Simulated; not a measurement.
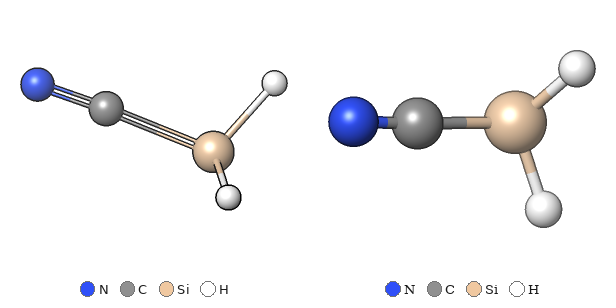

Source: calculation with the program.

Two views of one molecule.

State: neutral, doublet.

### Which formula does it have?

CH2NSi, 5 atoms: 1 carbon, 2 hydrogen, 1 nitrogen and 1 silicon.

### How many bonds of each kind are drawn?

2 Si–H, 1 C–N, 1 C–Si.

Time and hardware: the PBE0-D4/def2-TZVP relaxation behind this (5 atoms in its input) took 20 s of wall time on 2 threads of Arm Neoverse V1. The host was shared, and the program was a development build.
